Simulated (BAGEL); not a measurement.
# One shape, several levels: doublet GeNH2F+

Aim: a comparison of 3 runs (UHF/STO-3G, ROHF/6-31G*, ROHF/cc-pVDZ) of doublet GeNH2F+. 

The calculation is run with BAGEL 1.2.2.

## (1) The molecule

GeNH2F+ has 5 atoms, charge +1, and is taken as a doublet. As SMILES of the parent species, `[NH2][Ge][F]`. The shape is that of a PBE0-D4/def2-TZVP optimisation. This is one conformer, not always the lowest. That shape belongs to the parent species and isn't relaxed for this state.

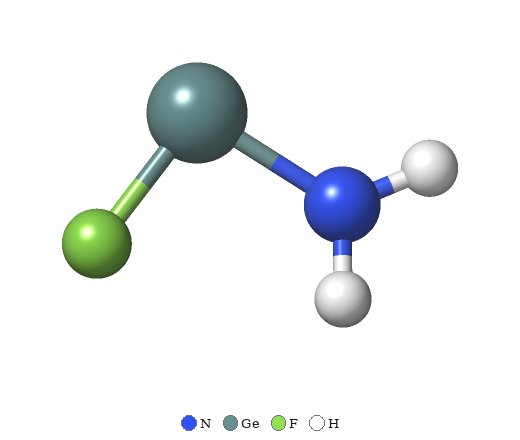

Viewed from a chosen angle; nitrogen blue, germanium teal, fluorine green, hydrogen white.

## (2) A single-point energy at UHF/STO-3G (density fitting with qzvpp-jkfit) (run 1)

Contents of hf.json:

```json
{ "bagel": [

{
  "title": "molecule",
  "basis": "sto-3g",
  "df_basis": "qzvpp-jkfit",
  "angstrom": true,
  "geometry": [
    { "atom": "N", "xyz": [   -0.477700,    0.347600,   -0.204700 ] },
    { "atom": "Ge", "xyz": [    0.434100,   -0.305200,    1.217200 ] },
    { "atom": "F", "xyz": [    1.598300,   -1.203900,    0.235500 ] },
    { "atom": "H", "xyz": [   -1.280100,    0.952600,   -0.130600 ] },
    { "atom": "H", "xyz": [   -0.224500,    0.135300,   -1.158700 ] }
  ]
},
{
  "title": "uhf",
  "charge": 1,
  "nopen": 1
},
{
  "title": "print",
  "file": "orbitals.molden",
  "orbitals": true
}

]}
```

Run with:

```
BAGEL_NUM_THREADS=1 BAGEL hf.json > hf.out
```

Output:

```text
* using 1 threads per process

  ===============================================================
  ===============================================================

  *** Geometry ***

  { "atom" : "N", "xyz" : [     -0.902722,      0.656869,     -0.386827 ] },
  { "atom" : "Ge", "xyz" : [      0.820330,     -0.576744,      2.300175 ] },
  { "atom" : "F", "xyz" : [      3.020349,     -2.275041,      0.445031 ] },
  { "atom" : "H", "xyz" : [     -2.419038,      1.800153,     -0.246798 ] },
  { "atom" : "H", "xyz" : [     -0.424244,      0.255680,     -2.189626 ] },

  Number of auxiliary basis functions:      456

  Since a DF basis is specified, we compute 2- and 3-index integrals:
    o Being stored without compression. Storage requirement is 0.003 GB

  Number of basis functions:       30
  Number of electrons      :       50

    * METHOD: MOLECULE                             0.14

  *** Open-shell HF ***

  === Nuclear Repulsion ===
   188.5837836184

      * DIIS with orbital gradients will be used.

  === UHF iteration (sto-3g) ===
      0      -2204.37227033          0.02759758           0.04
      1      -2204.44412272          0.01629982           0.04
      2      -2204.46284565          0.00649252           0.04
      3      -2204.46725285          0.00180376           0.04
      4      -2204.46942681          0.00097332           0.04
      5      -2204.47019374          0.00072092           0.04
      6      -2204.47123369          0.00043670           0.04
      7      -2204.47161437          0.00033849           0.04
      8      -2204.47179556          0.00024214           0.04
      9      -2204.47188787          0.00015269           0.04
     10      -2204.47192346          0.00008829           0.04
     11      -2204.47193652          0.00006414           0.04
     12      -2204.47194965          0.00001971           0.04
     13      -2204.47195095          0.00000795           0.04
     14      -2204.47195121          0.00000618           0.04
     15      -2204.47195147          0.00000458           0.04
     16      -2204.47195169          0.00000454           0.04
     17      -2204.47195170          0.00000452           0.04
     18      -2204.47195198          0.00000368           0.03
     19      -2204.47195214          0.00000265           0.03
     20      -2204.47195217          0.00000114           0.04
     21      -2204.47195218          0.00000032           0.03
     22      -2204.47195218          0.00000015           0.03
     23      -2204.47195218          0.00000009           0.03
     24      -2204.47195218          0.00000005           0.03
     25      -2204.47195218          0.00000003           0.03
     26      -2204.47195218          0.00000002           0.04
     27      -2204.47195218          0.00000001           0.03
     28      -2204.47195218          0.00000001           0.04
    * SCF iteration converged.

    * S^2 (UHF) is 0.8185

    * Permanent dipole moment:
           (    0.595541,    -0.457011,    -0.383210) a.u.

    * METHOD: UHF                                  1.14

    * METHOD: PRINT                                0.00

  ===============================================================
```

Wall time 1.4 s (1 thread of Arm Neoverse V1, shared host).

## (3) A single-point energy at ROHF/6-31G(d) (density fitting with qzvpp-jkfit, spherical functions) (run 2)

Contents of hf.json:

```json
{ "bagel" : [

{
  "title" : "molecule",
  "basis" : "6-31gs.json",
  "df_basis" : "qzvpp-jkfit",
  "angstrom" : true,
  "geometry" : [
    { "atom" : "N", "xyz" : [      -0.477700,       0.347600,      -0.204700 ] },
    { "atom" : "Ge", "xyz" : [       0.434100,      -0.305200,       1.217200 ] },
    { "atom" : "F", "xyz" : [       1.598300,      -1.203900,       0.235500 ] },
    { "atom" : "H", "xyz" : [      -1.280100,       0.952600,      -0.130600 ] },
    { "atom" : "H", "xyz" : [      -0.224500,       0.135300,      -1.158700 ] }
  ]
},

{
  "title" : "rohf",
  "charge" : 1,
  "nopen" : 1
},

{
  "title" : "print",
  "file" : "orbitals.molden",
  "orbitals" : true
}

]}
```

The basis set 6-31G* is read from a file made from the Basis Set Exchange's data (not shown).

Run with:

```
BAGEL_NUM_THREADS=1 BAGEL hf.json > hf.out
```

Output:

```text
* using 1 threads per process

  ===============================================================
  ===============================================================

  *** Geometry ***

  { "atom" : "N", "xyz" : [     -0.902722,      0.656869,     -0.386827 ] },
  { "atom" : "Ge", "xyz" : [      0.820330,     -0.576744,      2.300175 ] },
  { "atom" : "F", "xyz" : [      3.020349,     -2.275041,      0.445031 ] },
  { "atom" : "H", "xyz" : [     -2.419038,      1.800153,     -0.246798 ] },
  { "atom" : "H", "xyz" : [     -0.424244,      0.255680,     -2.189626 ] },

  Number of auxiliary basis functions:      456

  Since a DF basis is specified, we compute 2- and 3-index integrals:
    o Being stored without compression. Storage requirement is 0.015 GB

  Number of basis functions:       64
  Number of electrons      :       50

    * METHOD: MOLECULE                             0.20

  *** Open-shell HF ***

  === Nuclear Repulsion ===
   188.5837836184

      * DIIS with orbital gradients will be used.

  === ROHF iteration (6-31gs.json) ===
      0      -2229.56270957          0.05185255           0.09
      1      -2229.68790572          0.04220068           0.09
      2      -2229.75453628          0.03019083           0.09
      3      -2229.82346041          0.00168764           0.09
      4      -2229.82424891          0.00092179           0.09
      5      -2229.82462971          0.00042473           0.09
      6      -2229.82476756          0.00017003           0.09
      7      -2229.82482309          0.00007959           0.09
      8      -2229.82483443          0.00003183           0.09
      9      -2229.82483810          0.00001268           0.09
     10      -2229.82483853          0.00000556           0.09
     11      -2229.82483844          0.00000192           0.09
     12      -2229.82483839          0.00000087           0.09
     13      -2229.82483836          0.00000045           0.09
     14      -2229.82483836          0.00000022           0.09
     15      -2229.82483836          0.00000010           0.09
     16      -2229.82483837          0.00000006           0.09
     17      -2229.82483837          0.00000002           0.09
     18      -2229.82483837          0.00000001           0.09
     19      -2229.82483837          0.00000000           0.09
    * SCF iteration converged.

    * S^2 (ROHF) is 0.7500

    * Permanent dipole moment:
           (    1.113372,    -0.856785,    -0.822934) a.u.

    * METHOD: ROHF                                 1.93

    * METHOD: PRINT                                0.01

  ===============================================================
```

Run time: 2.3 s. Hardware: 1 thread of Arm Neoverse V1, shared host; peak memory 0.093 GiB.

## (4) The energy at ROHF/cc-pVDZ (density fitting with qzvpp-jkfit) (run 3)

Contents of input.json:

```json
{ "bagel": [

{
  "title": "molecule",
  "basis": "cc-pvdz.json",
  "df_basis": "qzvpp-jkfit",
  "angstrom": true,
  "geometry": [
    { "atom": "N", "xyz": [      -0.477700,       0.347600,      -0.204700 ] },
    { "atom": "Ge", "xyz": [       0.434100,      -0.305200,       1.217200 ] },
    { "atom": "F", "xyz": [       1.598300,      -1.203900,       0.235500 ] },
    { "atom": "H", "xyz": [      -1.280100,       0.952600,      -0.130600 ] },
    { "atom": "H", "xyz": [      -0.224500,       0.135300,      -1.158700 ] }
  ]
},

{ "title": "rohf", "charge": 1, "nopen": 1 },

{ "title": "print", "file": "orbitals.molden", "orbitals": true }

]}
```

The basis set cc-pVDZ is read from a file made from the Basis Set Exchange's data (not shown).

Run with:

```
BAGEL_NUM_THREADS=1 BAGEL input.json > input.out
```

Output:

```text
* using 1 threads per process

  ===============================================================
  ===============================================================

  *** Geometry ***

  { "atom" : "N", "xyz" : [     -0.902722,      0.656869,     -0.386827 ] },
  { "atom" : "Ge", "xyz" : [      0.820330,     -0.576744,      2.300175 ] },
  { "atom" : "F", "xyz" : [      3.020349,     -2.275041,      0.445031 ] },
  { "atom" : "H", "xyz" : [     -2.419038,      1.800153,     -0.246798 ] },
  { "atom" : "H", "xyz" : [     -0.424244,      0.255680,     -2.189626 ] },

  Number of auxiliary basis functions:      456

  Since a DF basis is specified, we compute 2- and 3-index integrals:
    o Being stored without compression. Storage requirement is 0.015 GB

  Number of basis functions:       65
  Number of electrons      :       50

    * METHOD: MOLECULE                             0.19

  *** Open-shell HF ***

  === Nuclear Repulsion ===
   188.5837836184

      * DIIS with orbital gradients will be used.

  === ROHF iteration (cc-pvdz.json) ===
      0      -2229.79365850          0.04568252           0.09
      1      -2229.93606377          0.03997684           0.09
      2      -2230.01568113          0.02589913           0.09
      3      -2230.09490022          0.00185414           0.09
      4      -2230.09569173          0.00065348           0.09
      5      -2230.09599837          0.00031708           0.09
      6      -2230.09608922          0.00012183           0.09
      7      -2230.09613623          0.00006119           0.09
      8      -2230.09614215          0.00002485           0.09
      9      -2230.09614425          0.00000865           0.09
     10      -2230.09614463          0.00000396           0.09
     11      -2230.09614473          0.00000144           0.09
     12      -2230.09614467          0.00000051           0.09
     13      -2230.09614466          0.00000022           0.09
     14      -2230.09614467          0.00000009           0.09
     15      -2230.09614468          0.00000005           0.09
     16      -2230.09614468          0.00000001           0.09
     17      -2230.09614469          0.00000001           0.09
    * SCF iteration converged.

    * S^2 (ROHF) is 0.7500

    * Permanent dipole moment:
           (    1.149518,    -0.885138,    -0.872783) a.u.

    * METHOD: ROHF                                 1.74

    * METHOD: PRINT                                0.01

  ===============================================================
```

Run time: 2.1 s. Hardware: 1 thread of Arm Neoverse V1, shared host; peak memory 0.092 GiB.

## (5) The series

| run | level | energy (Eh) | ⟨S²⟩ | wall time |
| --- | --- | --- | --- | --- |
| 1 | UHF/STO-3G (density fitting with qzvpp-jkfit) | -2204.471952 | 0.819 | 1.4 s |
| 2 | ROHF/6-31G* (density fitting with qzvpp-jkfit, spherical functions) | -2229.824838 | 0.750 | 2.3 s |
| 3 | ROHF/cc-pVDZ (density fitting with qzvpp-jkfit) | -2230.096145 | 0.750 | 2.1 s |

## (6) What came out

| quantity | value |
| --- | --- |
| run 3: total energy | -2230.09614 Eh |
| run 3: ⟨S²⟩ | 0.750 |

In run 1 the basis is minimal, so the values are rough. All runs together took 5.8 s, the longest 2.3 s.
